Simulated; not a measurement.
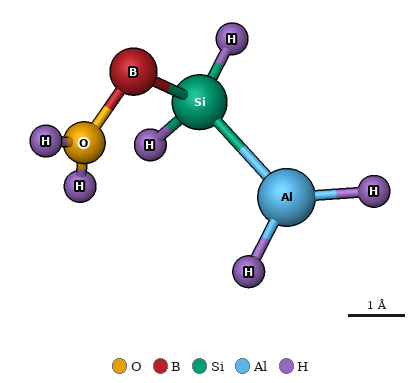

*The structure as given in the input (ball-and-stick view, seen at a tilt). Sticks mark near contacts.*

# AlBSiH$_{6}$O: molecular dynamics (part 1 of 3)

The run: molecular dynamics of AlBSiH$_{6}$O. Method and program: RKS r2SCANh-D4/def2-SVP.

It belongs to a series of runs on one base structure; here: dynamics from the highest image of the converged band.

Input
```yaml
crystal:
  periodic: [false, false, false]
  atoms:
    - { symbol: O, position_ang: [-1.122864, 1.660529, 0.287516] }
    - { symbol: B, position_ang: [0.432305, 1.735256, 0.496568] }
    - { symbol: Si, position_ang: [1.014079, 0.084697, -0.625049] }
    - { symbol: Al, position_ang: [0.383026, -1.970167, 0.520156] }
    - { symbol: H, position_ang: [-1.669486, 1.087467, -0.301289] }
    - { symbol: H, position_ang: [-1.634548, 2.373404, 0.689837] }
    - { symbol: H, position_ang: [2.421891, 0.14269, -1.114823] }
    - { symbol: H, position_ang: [0.099968, 0.043379, -1.840296] }
    - { symbol: H, position_ang: [1.349424, -3.078397, 1.12357] }
    - { symbol: H, position_ang: [-1.190695, -2.130058, 0.766811] }
basis:
  gaussian: { orbitals: def2-SVP }
hamiltonian:
  xc: r2scanh
  dispersion: d4
md:
  timestep: 0.5
  n_steps: 95
  ensemble: nve
  temperature: 100.0
  initial_velocities: maxwell_boltzmann
  seed: 5784
```

Run on 2 threads of Arm Neoverse V1, 24 GiB of memory available, shared host.

Run as:
```bash
dft run input.yaml --threads 2 --pin off --max-ram 3072MiB --backend cpu --events-out ev --progress --plain --runs-dir out
```

What the program printed
```
Engine: dft, aarch64-unknown-linux-gnu
Functional definition: r2SCANh
  parameter a = 0.1
  parameter k0 = 0.174
  parameter k1 = 0.065
  parameter a1 = 4.9479
  exchange = (1 - a)*r2scan_x(k0 = k0, k1 = k1, a1 = a1) + a*exact_x
  correlation = r2scan_c
985 factors; integrals over basis functions are off by at most 3.4e-4 eV
mean field evaluation 1: about -17278.1743 eV, gradient 3.5e1 eV
mean field evaluation 2: about -17269.2248 eV, gradient 5.9e1 eV
mean field evaluation 4: about -17280.9989 eV, gradient 2.9e0 eV
mean field evaluation 8: about -17281.0456 eV, gradient 4.0e-1 eV
mean field evaluation 16: about -17281.0463 eV, gradient 1.3e-4 eV
mean field -17281.04627246 eV, -635.0667369990 hartree, gradient 2.2e-5 eV, S^2 0.000000; 0 other end points of the search recorded, 0 dependent functions left out
the calculation of the forces begins
reference -17281.04628430 eV, -635.0667374341 hartree; 23, 23 occupied and 71, 71 virtual orbitals, 985 factors
md step     0: t =     0.00 fs  T =   100.0 K  F+E_penalty+E_count = -17281.09932367 eV  E_kin = 0.103408 eV  conserved = -17280.99591568 eV  (28 SCF iters)
these checks for a lower state are left out or cut short: starts, cluster_reference, orbital_swaps, neighbouring_geometries, increment
985 factors; integrals over basis functions are off by at most 3.5e-4 eV
mean field -17281.04519037 eV, -635.0666972331 hartree, gradient 9.0e-6 eV, S^2 0.000000; 0 other end points of the search recorded, 0 dependent functions left out
the calculation of the forces begins
reference -17281.04520222 eV, -635.0666976685 hartree; 23, 23 occupied and 71, 71 virtual orbitals, 985 factors
md step     1: t =     0.50 fs  T =    98.9 K  F+E_penalty+E_count = -17281.09822047 eV  E_kin = 0.102319 eV  conserved = -17280.99590176 eV  (30 SCF iters)
[... from here on the SCF iterations and repeated set-up lines of each step are left out, up to the last step ...]
md step     2: t =     1.00 fs  T =    96.0 K  F+E_penalty+E_count = -17281.09512843 eV  E_kin = 0.099265 eV  conserved = -17280.99586372 eV  (25 SCF iters)
md step     3: t =     1.50 fs  T =    91.7 K  F+E_penalty+E_count = -17281.09064627 eV  E_kin = 0.094831 eV  conserved = -17280.99581501 eV  (25 SCF iters)
md step     4: t =     2.00 fs  T =    86.8 K  F+E_penalty+E_count = -17281.08553887 eV  E_kin = 0.089766 eV  conserved = -17280.99577253 eV  (25 SCF iters)
md step     5: t =     2.50 fs  T =    81.9 K  F+E_penalty+E_count = -17281.08048197 eV  E_kin = 0.084735 eV  conserved = -17280.99574653 eV  (25 SCF iters)
md step     6: t =     3.00 fs  T =    77.5 K  F+E_penalty+E_count = -17281.07589404 eV  E_kin = 0.080156 eV  conserved = -17280.99573807 eV  (25 SCF iters)
md step     7: t =     3.50 fs  T =    73.7 K  F+E_penalty+E_count = -17281.07192138 eV  E_kin = 0.076182 eV  conserved = -17280.99573912 eV  (25 SCF iters)
md step     8: t =     4.00 fs  T =    70.4 K  F+E_penalty+E_count = -17281.06855861 eV  E_kin = 0.072819 eV  conserved = -17280.99573957 eV  (25 SCF iters)
md step     9: t =     4.50 fs  T =    67.8 K  F+E_penalty+E_count = -17281.06580325 eV  E_kin = 0.070069 eV  conserved = -17280.99573388 eV  (25 SCF iters)
md step    10: t =     5.00 fs  T =    65.8 K  F+E_penalty+E_count = -17281.06374244 eV  E_kin = 0.068019 eV  conserved = -17280.99572387 eV  (25 SCF iters)
md step    11: t =     5.50 fs  T =    64.6 K  F+E_penalty+E_count = -17281.06252756 eV  E_kin = 0.066811 eV  conserved = -17280.99571671 eV  (25 SCF iters)
md step    12: t =     6.00 fs  T =    64.4 K  F+E_penalty+E_count = -17281.06226401 eV  E_kin = 0.066543 eV  conserved = -17280.99572064 eV  (25 SCF iters)
md step    13: t =     6.50 fs  T =    64.9 K  F+E_penalty+E_count = -17281.06288333 eV  E_kin = 0.067143 eV  conserved = -17280.99573990 eV  (25 SCF iters)
md step    14: t =     7.00 fs  T =    66.0 K  F+E_penalty+E_count = -17281.06407137 eV  E_kin = 0.068297 eV  conserved = -17280.99577390 eV  (25 SCF iters)
md step    15: t =     7.50 fs  T =    67.2 K  F+E_penalty+E_count = -17281.06528920 eV  E_kin = 0.069475 eV  conserved = -17280.99581430 eV  (25 SCF iters)
md step    16: t =     8.00 fs  T =    67.7 K  F+E_penalty+E_count = -17281.06590046 eV  E_kin = 0.070052 eV  conserved = -17280.99584873 eV  (25 SCF iters)
md step    17: t =     8.50 fs  T =    67.2 K  F+E_penalty+E_count = -17281.06536385 eV  E_kin = 0.069499 eV  conserved = -17280.99586507 eV  (25 SCF iters)
md step    18: t =     9.00 fs  T =    65.3 K  F+E_penalty+E_count = -17281.06342203 eV  E_kin = 0.067565 eV  conserved = -17280.99585656 eV  (25 SCF iters)
md step    19: t =     9.50 fs  T =    62.3 K  F+E_penalty+E_count = -17281.06020435 eV  E_kin = 0.064378 eV  conserved = -17280.99582596 eV  (25 SCF iters)
md step    20: t =    10.00 fs  T =    58.4 K  F+E_penalty+E_count = -17281.05618248 eV  E_kin = 0.060397 eV  conserved = -17280.99578533 eV  (25 SCF iters)
md step    21: t =    10.50 fs  T =    54.4 K  F+E_penalty+E_count = -17281.05198332 eV  E_kin = 0.056233 eV  conserved = -17280.99575070 eV  (25 SCF iters)
md step    22: t =    11.00 fs  T =    50.7 K  F+E_penalty+E_count = -17281.04814231 eV  E_kin = 0.052408 eV  conserved = -17280.99573405 eV  (28 SCF iters)
md step    23: t =    11.50 fs  T =    47.6 K  F+E_penalty+E_count = -17281.04492053 eV  E_kin = 0.049184 eV  conserved = -17280.99573674 eV  (25 SCF iters)
md step    24: t =    12.00 fs  T =    45.0 K  F+E_penalty+E_count = -17281.04227838 eV  E_kin = 0.046527 eV  conserved = -17280.99575128 eV  (25 SCF iters)
md step    25: t =    12.50 fs  T =    42.8 K  F+E_penalty+E_count = -17281.03999625 eV  E_kin = 0.044231 eV  conserved = -17280.99576534 eV  (25 SCF iters)
md step    26: t =    13.00 fs  T =    40.7 K  F+E_penalty+E_count = -17281.03785931 eV  E_kin = 0.042089 eV  conserved = -17280.99577050 eV  (25 SCF iters)
md step    27: t =    13.50 fs  T =    38.7 K  F+E_penalty+E_count = -17281.03579000 eV  E_kin = 0.040025 eV  conserved = -17280.99576478 eV  (25 SCF iters)
md step    28: t =    14.00 fs  T =    36.9 K  F+E_penalty+E_count = -17281.03387250 eV  E_kin = 0.038119 eV  conserved = -17280.99575370 eV  (24 SCF iters)
md step    29: t =    14.50 fs  T =    35.3 K  F+E_penalty+E_count = -17281.03227233 eV  E_kin = 0.036527 eV  conserved = -17280.99574536 eV  (24 SCF iters)
md step    30: t =    15.00 fs  T =    34.2 K  F+E_penalty+E_count = -17281.03111359 eV  E_kin = 0.035368 eV  conserved = -17280.99574592 eV  (24 SCF iters)
md step    31: t =    15.50 fs  T =    33.5 K  F+E_penalty+E_count = -17281.03038227 eV  E_kin = 0.034625 eV  conserved = -17280.99575686 eV  (25 SCF iters)
md step    32: t =    16.00 fs  T =    33.0 K  F+E_penalty+E_count = -17281.02990413 eV  E_kin = 0.034130 eV  conserved = -17280.99577387 eV  (24 SCF iters)
md step    33: t =    16.50 fs  T =    32.5 K  F+E_penalty+E_count = -17281.02941273 eV  E_kin = 0.033624 eV  conserved = -17280.99578846 eV  (24 SCF iters)
md step    34: t =    17.00 fs  T =    31.8 K  F+E_penalty+E_count = -17281.02868356 eV  E_kin = 0.032891 eV  conserved = -17280.99579206 eV  (24 SCF iters)
md step    35: t =    17.50 fs  T =    30.8 K  F+E_penalty+E_count = -17281.02767323 eV  E_kin = 0.031895 eV  conserved = -17280.99577862 eV  (24 SCF iters)
md step    36: t =    18.00 fs  T =    29.8 K  F+E_penalty+E_count = -17281.02659661 eV  E_kin = 0.030845 eV  conserved = -17280.99575174 eV  (24 SCF iters)
md step    37: t =    18.50 fs  T =    29.2 K  F+E_penalty+E_count = -17281.02587385 eV  E_kin = 0.030151 eV  conserved = -17280.99572261 eV  (24 SCF iters)
md step    38: t =    19.00 fs  T =    29.3 K  F+E_penalty+E_count = -17281.02595577 eV  E_kin = 0.030250 eV  conserved = -17280.99570552 eV  (24 SCF iters)
md step    39: t =    19.50 fs  T =    30.4 K  F+E_penalty+E_count = -17281.02710204 eV  E_kin = 0.031391 eV  conserved = -17280.99571078 eV  (24 SCF iters)
md step    40: t =    20.00 fs  T =    32.4 K  F+E_penalty+E_count = -17281.02922959 eV  E_kin = 0.033492 eV  conserved = -17280.99573751 eV  (24 SCF iters)
md step    41: t =    20.50 fs  T =    35.0 K  F+E_penalty+E_count = -17281.03192457 eV  E_kin = 0.036150 eV  conserved = -17280.99577475 eV  (24 SCF iters)
md step    42: t =    21.00 fs  T =    37.5 K  F+E_penalty+E_count = -17281.03461015 eV  E_kin = 0.038803 eV  conserved = -17280.99580758 eV  (25 SCF iters)
md step    43: t =    21.50 fs  T =    39.6 K  F+E_penalty+E_count = -17281.03677584 eV  E_kin = 0.040951 eV  conserved = -17280.99582448 eV  (25 SCF iters)
md step    44: t =    22.00 fs  T =    40.9 K  F+E_penalty+E_count = -17281.03815169 eV  E_kin = 0.042328 eV  conserved = -17280.99582404 eV  (25 SCF iters)
md step    45: t =    22.50 fs  T =    41.5 K  F+E_penalty+E_count = -17281.03874731 eV  E_kin = 0.042937 eV  conserved = -17280.99581064 eV  (29 SCF iters)
md step    46: t =    23.00 fs  T =    41.6 K  F+E_penalty+E_count = -17281.03877433 eV  E_kin = 0.042981 eV  conserved = -17280.99579371 eV  (24 SCF iters)
md step    47: t =    23.50 fs  T =    41.3 K  F+E_penalty+E_count = -17281.03850126 eV  E_kin = 0.042720 eV  conserved = -17280.99578158 eV  (24 SCF iters)
md step    48: t =    24.00 fs  T =    40.9 K  F+E_penalty+E_count = -17281.03812212 eV  E_kin = 0.042344 eV  conserved = -17280.99577829 eV  (24 SCF iters)
md step    49: t =    24.50 fs  T =    40.5 K  F+E_penalty+E_count = -17281.03769283 eV  E_kin = 0.041911 eV  conserved = -17280.99578212 eV  (24 SCF iters)
md step    50: t =    25.00 fs  T =    40.0 K  F+E_penalty+E_count = -17281.03715821 eV  E_kin = 0.041372 eV  conserved = -17280.99578667 eV  (24 SCF iters)
md step    51: t =    25.50 fs  T =    39.3 K  F+E_penalty+E_count = -17281.03645266 eV  E_kin = 0.040669 eV  conserved = -17280.99578389 eV  (24 SCF iters)
md step    52: t =    26.00 fs  T =    38.5 K  F+E_penalty+E_count = -17281.03562467 eV  E_kin = 0.039856 eV  conserved = -17280.99576876 eV  (24 SCF iters)
md step    53: t =    26.50 fs  T =    37.9 K  F+E_penalty+E_count = -17281.03491422 eV  E_kin = 0.039171 eV  conserved = -17280.99574307 eV  (25 SCF iters)
md step    54: t =    27.00 fs  T =    37.7 K  F+E_penalty+E_count = -17281.03472361 eV  E_kin = 0.039008 eV  conserved = -17280.99571605 eV  (24 SCF iters)
md step    55: t =    27.50 fs  T =    38.5 K  F+E_penalty+E_count = -17281.03547168 eV  E_kin = 0.039771 eV  conserved = -17280.99570048 eV  (24 SCF iters)
md step    56: t =    28.00 fs  T =    40.3 K  F+E_penalty+E_count = -17281.03739407 eV  E_kin = 0.041688 eV  conserved = -17280.99570635 eV  (24 SCF iters)
md step    57: t =    28.50 fs  T =    43.2 K  F+E_penalty+E_count = -17281.04039694 eV  E_kin = 0.044664 eV  conserved = -17280.99573316 eV  (24 SCF iters)
md step    58: t =    29.00 fs  T =    46.7 K  F+E_penalty+E_count = -17281.04406215 eV  E_kin = 0.048292 eV  conserved = -17280.99577036 eV  (24 SCF iters)
md step    59: t =    29.50 fs  T =    50.3 K  F+E_penalty+E_count = -17281.04780764 eV  E_kin = 0.052005 eV  conserved = -17280.99580311 eV  (24 SCF iters)
md step    60: t =    30.00 fs  T =    53.5 K  F+E_penalty+E_count = -17281.05111769 eV  E_kin = 0.055298 eV  conserved = -17280.99581985 eV  (24 SCF iters)
md step    61: t =    30.50 fs  T =    56.0 K  F+E_penalty+E_count = -17281.05372267 eV  E_kin = 0.057904 eV  conserved = -17280.99581817 eV  (24 SCF iters)
md step    62: t =    31.00 fs  T =    57.9 K  F+E_penalty+E_count = -17281.05564429 eV  E_kin = 0.059841 eV  conserved = -17280.99580314 eV  (24 SCF iters)
md step    63: t =    31.50 fs  T =    59.3 K  F+E_penalty+E_count = -17281.05711037 eV  E_kin = 0.061324 eV  conserved = -17280.99578618 eV  (24 SCF iters)
md step    64: t =    32.00 fs  T =    60.5 K  F+E_penalty+E_count = -17281.05838859 eV  E_kin = 0.062613 eV  conserved = -17280.99577606 eV  (24 SCF iters)
md step    65: t =    32.50 fs  T =    61.8 K  F+E_penalty+E_count = -17281.05963566 eV  E_kin = 0.063857 eV  conserved = -17280.99577852 eV  (24 SCF iters)
md step    66: t =    33.00 fs  T =    62.9 K  F+E_penalty+E_count = -17281.06081464 eV  E_kin = 0.065023 eV  conserved = -17280.99579191 eV  (24 SCF iters)
md step    67: t =    33.50 fs  T =    63.7 K  F+E_penalty+E_count = -17281.06171988 eV  E_kin = 0.065911 eV  conserved = -17280.99580886 eV  (24 SCF iters)
md step    68: t =    34.00 fs  T =    64.1 K  F+E_penalty+E_count = -17281.06209178 eV  E_kin = 0.066272 eV  conserved = -17280.99581950 eV  (24 SCF iters)
md step    69: t =    34.50 fs  T =    63.8 K  F+E_penalty+E_count = -17281.06177036 eV  E_kin = 0.065954 eV  conserved = -17280.99581623 eV  (24 SCF iters)
md step    70: t =    35.00 fs  T =    62.9 K  F+E_penalty+E_count = -17281.06081151 eV  E_kin = 0.065013 eV  conserved = -17280.99579839 eV  (29 SCF iters)
md step    71: t =    35.50 fs  T =    61.6 K  F+E_penalty+E_count = -17281.05949632 eV  E_kin = 0.063723 eV  conserved = -17280.99577296 eV  (24 SCF iters)
md step    72: t =    36.00 fs  T =    60.4 K  F+E_penalty+E_count = -17281.05821590 eV  E_kin = 0.062463 eV  conserved = -17280.99575298 eV  (24 SCF iters)
md step    73: t =    36.50 fs  T =    59.5 K  F+E_penalty+E_count = -17281.05727845 eV  E_kin = 0.061531 eV  conserved = -17280.99574790 eV  (24 SCF iters)
md step    74: t =    37.00 fs  T =    59.0 K  F+E_penalty+E_count = -17281.05675759 eV  E_kin = 0.060998 eV  conserved = -17280.99576006 eV  (25 SCF iters)
md step    75: t =    37.50 fs  T =    58.7 K  F+E_penalty+E_count = -17281.05646928 eV  E_kin = 0.060689 eV  conserved = -17280.99578022 eV  (24 SCF iters)
md step    76: t =    38.00 fs  T =    58.3 K  F+E_penalty+E_count = -17281.05610670 eV  E_kin = 0.060312 eV  conserved = -17280.99579485 eV  (25 SCF iters)
md step    77: t =    38.50 fs  T =    57.7 K  F+E_penalty+E_count = -17281.05544608 eV  E_kin = 0.059652 eV  conserved = -17280.99579417 eV  (24 SCF iters)
md step    78: t =    39.00 fs  T =    56.8 K  F+E_penalty+E_count = -17281.05450118 eV  E_kin = 0.058725 eV  conserved = -17280.99577653 eV  (25 SCF iters)
md step    79: t =    39.50 fs  T =    55.9 K  F+E_penalty+E_count = -17281.05354428 eV  E_kin = 0.057794 eV  conserved = -17280.99575004 eV  (24 SCF iters)
md step    80: t =    40.00 fs  T =    55.4 K  F+E_penalty+E_count = -17281.05298452 eV  E_kin = 0.057257 eV  conserved = -17280.99572732 eV  (24 SCF iters)
md step    81: t =    40.50 fs  T =    55.6 K  F+E_penalty+E_count = -17281.05317379 eV  E_kin = 0.057454 eV  conserved = -17280.99571951 eV  (25 SCF iters)
md step    82: t =    41.00 fs  T =    56.6 K  F+E_penalty+E_count = -17281.05423231 eV  E_kin = 0.058501 eV  conserved = -17280.99573170 eV  (24 SCF iters)
md step    83: t =    41.50 fs  T =    58.2 K  F+E_penalty+E_count = -17281.05596853 eV  E_kin = 0.060208 eV  conserved = -17280.99576099 eV  (24 SCF iters)
md step    84: t =    42.00 fs  T =    60.1 K  F+E_penalty+E_count = -17281.05792426 eV  E_kin = 0.062127 eV  conserved = -17280.99579770 eV  (25 SCF iters)
md step    85: t =    42.50 fs  T =    61.6 K  F+E_penalty+E_count = -17281.05952584 eV  E_kin = 0.063697 eV  conserved = -17280.99582921 eV  (24 SCF iters)
md step    86: t =    43.00 fs  T =    62.3 K  F+E_penalty+E_count = -17281.06028068 eV  E_kin = 0.064436 eV  conserved = -17280.99584473 eV  (24 SCF iters)
md step    87: t =    43.50 fs  T =    62.0 K  F+E_penalty+E_count = -17281.05993944 eV  E_kin = 0.064098 eV  conserved = -17280.99584159 eV  (24 SCF iters)
md step    88: t =    44.00 fs  T =    60.7 K  F+E_penalty+E_count = -17281.05854640 eV  E_kin = 0.062722 eV  conserved = -17280.99582458 eV  (24 SCF iters)
md step    89: t =    44.50 fs  T =    58.6 K  F+E_penalty+E_count = -17281.05636080 eV  E_kin = 0.060556 eV  conserved = -17280.99580455 eV  (24 SCF iters)
md step    90: t =    45.00 fs  T =    56.0 K  F+E_penalty+E_count = -17281.05368926 eV  E_kin = 0.057897 eV  conserved = -17280.99579181 eV  (24 SCF iters)
md step    91: t =    45.50 fs  T =    53.1 K  F+E_penalty+E_count = -17281.05072891 eV  E_kin = 0.054939 eV  conserved = -17280.99578976 eV  (24 SCF iters)
md step    92: t =    46.00 fs  T =    50.0 K  F+E_penalty+E_count = -17281.04751493 eV  E_kin = 0.051722 eV  conserved = -17280.99579325 eV  (24 SCF iters)
md step    93: t =    46.50 fs  T =    46.6 K  F+E_penalty+E_count = -17281.04399881 eV  E_kin = 0.048206 eV  conserved = -17280.99579290 eV  (24 SCF iters)
md step    94: t =    47.00 fs  T =    43.0 K  F+E_penalty+E_count = -17281.04019611 eV  E_kin = 0.044416 eV  conserved = -17280.99578002 eV  (27 SCF iters)
these checks for a lower state are left out or cut short: starts, cluster_reference, orbital_swaps, neighbouring_geometries, increment
985 factors; integrals over basis functions are off by at most 3.5e-4 eV
mean field -17280.98353129 eV, -635.0644313035 hartree, gradient 1.5e-5 eV, S^2 0.000000; 0 other end points of the search recorded, 0 dependent functions left out
the calculation of the forces begins
reference -17280.98354329 eV, -635.0644317445 hartree; 23, 23 occupied and 71, 71 virtual orbitals, 985 factors
985 factors; integrals over basis functions are off by at most 3.5e-4 eV
mean field evaluation 672: about -17280.9749 eV, gradient 3.0e-1 eV
mean field -17280.98353129 eV, -635.0644313035 hartree, gradient 1.5e-5 eV, S^2 0.000000; 1 other end points of the search recorded, 0 dependent functions left out
the calculation of the forces begins
reference -17280.98354329 eV, -635.0644317445 hartree; 23, 23 occupied and 71, 71 virtual orbitals, 985 factors
md step    95: t =    47.50 fs  T =    39.2 K  F+E_penalty+E_count = -17281.03631019 eV  E_kin = 0.040556 eV  conserved = -17280.99575431 eV  (27 SCF iters)
```

Timing: the r2SCANh-D4/def2-SVP dynamics run behind this (10 atoms in its input) took 5.8 min of wall time on 2 threads of Arm Neoverse V1. The machine was shared, so the time is rough. The program was a development build.
